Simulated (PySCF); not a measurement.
## Atomic calculation for Zr

Zr, configuration 1s2 2s2 2p6 3s2 3p6 3d10 4s2 4p6 4d3 5s1, multiplicity 5. Computed at this level: unrestricted PBE0, aug-cc-pVTZ-DK, spin-free X2C-1e, Gaussian nucleus (PySCF).

## Input file
```python
from pyscf import gto, scf, dft, mp, cc
import basis_set_exchange as bse
mol = gto.M(atom="Zr 0 0 0", charge=0, spin=4, symmetry="D2h",
            basis=gto.basis.parse(bse.get_basis("aug-cc-pVTZ-DK", elements=["Zr"], fmt="nwchem")),
            nucmod="G")
mf = dft.UKS(mol, xc="PBE0").sfx2c1e()
mf.irrep_nelec = {'Ag': (7, 6), 'B1g': (2, 1), 'B2g': (2, 1), 'B3g': (2, 1), 'B1u': (3, 3), 'B2u': (3, 3), 'B3u': (3, 3)}
mf.kernel()
```

The script is an equivalent of what the driver set up; the driver started from orbitals of its own, so the log can be shorter than this script's would be, and it computed the properties (radii, ⟨L²⟩, response) afterwards. It held the occupations shell by shell, which the script's counts by irreducible representation don't always enforce.

## The program's output (extracts)
```
damping factor = 0
level_shift factor = 0
DIIS = <class 'pyscf.scf.diis.CDIIS'>
diis_start_cycle = 1
diis_space = 10
diis_damp = 0
SCF conv_tol = 1e-09
SCF conv_tol_grad = None
number electrons alpha = 22  beta = 18
XC functionals = PBE0
    C. Adamo and V. Barone.,  J. Chem. Phys. 110, 6158 (1999)
    M. Ernzerhof and G. E. Scuseria.,  J. Chem. Phys. 110, 5029 (1999)
cycle= 1 E= -3597.83282002064  delta_E= -0.00658  |g|= 0.0244  |ddm|= 0.707
cycle= 2 E= -3597.83299351367  delta_E= -0.000173  |g|= 0.0119  |ddm|= 0.0576
cycle= 3 E= -3597.83305644787  delta_E= -6.29e-05  |g|= 0.00608  |ddm|= 0.0433
cycle= 4 E= -3597.83306887478  delta_E= -1.24e-05  |g|= 0.000354  |ddm|= 0.017
cycle= 5 E= -3597.83306902162  delta_E= -1.47e-07  |g|= 4.85e-05  |ddm|= 0.00293
cycle= 6 E= -3597.83306902316  delta_E= -1.55e-09  |g|= 2.51e-06  |ddm|= 0.00019
cycle= 7 E= -3597.83306902317  delta_E= -3.64e-12  |g|= 2.54e-07  |ddm|= 9.91e-06
converged SCF energy = -3597.83306902317  <S^2> = 6.0016988  2S+1 = 5.0006795
```

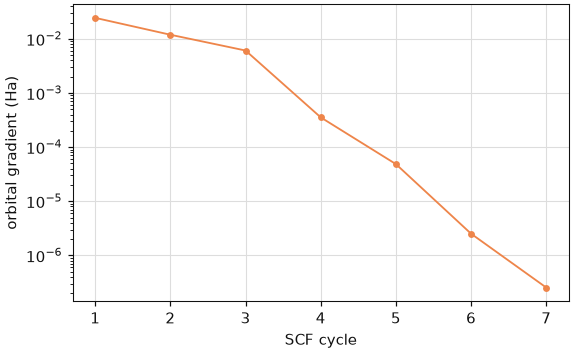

*Convergence: orbital gradient against the SCF cycle.*

The residual falls at every step. It goes from 0.024 to 2.5×10⁻⁷ in 7 steps.

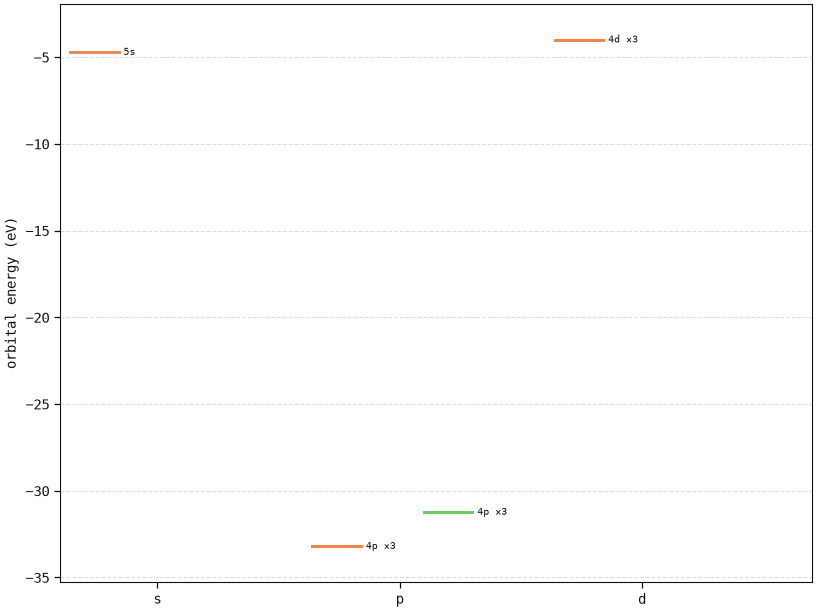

*Orbital energies of the mean field, from the top down to −33.2 eV, by angular momentum, α spin at the left of each column and β at the right; ×n counts the orbitals under one label.*

The highest filled orbital is 4d α at −4.00 eV, the lowest empty one s β at −1.23 eV.

## Summary

| quantity | value |
| --- | --- |
| outcome | converged |
| total energy | −3597.8331 hartree |
| ⟨S²⟩ | 6.002 |
| ⟨L²⟩ | 12.02 |
| SCF iterations | 7 |
| hardware | 1 CPU thread, shared host |
| CPU time | 5.9 s (integrals apart) |

## Remarks

This is not the ground configuration of the species.
